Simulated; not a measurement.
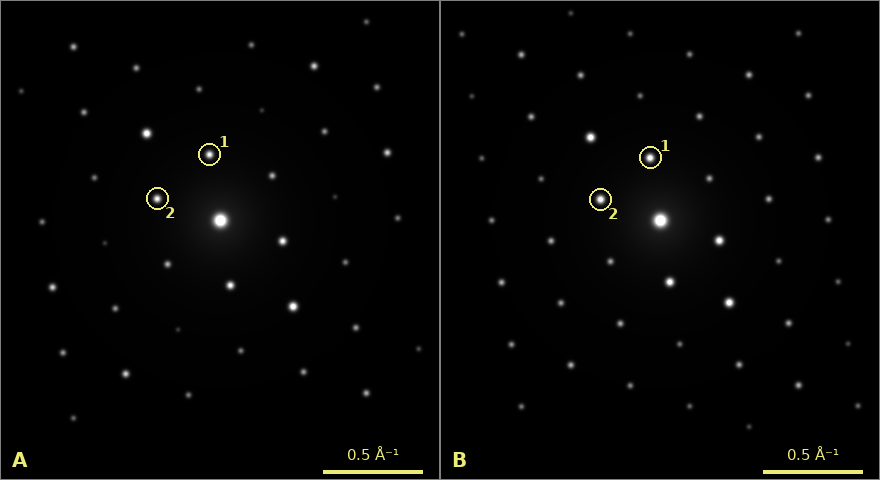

Kinematic electron diffraction patterns (300 kV, B = 0.5 Å², same scale) along [010] of the run's own cell, for the start and the end of one relaxation of Be3As2 with the program, DFT PBE, scalar-relativistic, plane waves, PAW. k mesh 12×12×12. The start is a generated model structure, and the relaxation ends in the nearest stationary point of its symmetry, not necessarily the ground state. Spot 1 is -1 0 0 and spot 2 is 0 0 1 in both.

Start structure:

```
CELL_PARAMETERS angstrom
1.74367 1.00671 6.49283
-1.74367 1.00671 6.49283
0.00000 -2.01342 6.49283
ATOMIC_POSITIONS crystal
Be 0.00000 0.00000 0.00000
Be 0.20381 0.20381 0.20381
Be 0.79619 0.79619 0.79619
As 0.40905 0.40905 0.40905
As 0.59095 0.59095 0.59095
```

Q: Which pattern belongs to the start structure, and which to the relaxed one?

A: A is the start: its cell gives d(1) = 2.984 Å, d(2) = 2.984 Å and an angle of 62.3°. B is the relaxed structure, with d(1) = 3.144 Å (+5.4 %), d(2) = 3.144 Å (+5.4 %) and 61.8°.

Q: Name reflections whose intensity changes strongly on relaxation.

A: 1 0 2 goes from 0.35 to 13 % of the strongest spot; 3 0 2 goes from 25 to 14 % of the strongest spot.

Q: What did the relaxation do to the structure and the energy?

A: The volume changed by +30.7 % to 17.87 Å³ an atom; with the mean shift removed, the atoms moved by up to 2.18 Å relative to the cell; the space group stayed R-3m (No. 166); the free energy fell by 250 meV an atom. Relaxed cell: a = 7.967 Å, b = 7.967 Å, c = 7.967 Å, α = 26.60°, β = 26.60°, γ = 26.60°.

Time and hardware: the PBE cell relaxation behind this (5 atoms in its input) needed 12 min of wall time on one thread of Arm Neoverse V1, with a peak memory of 0.58 GiB. Launch command: `dft run input.yaml --threads 1 --pin off --max-ram 2560MiB --backend cpu --events-out ev --progress --plain --runs-dir out`. The host was shared, and the program was a development build.
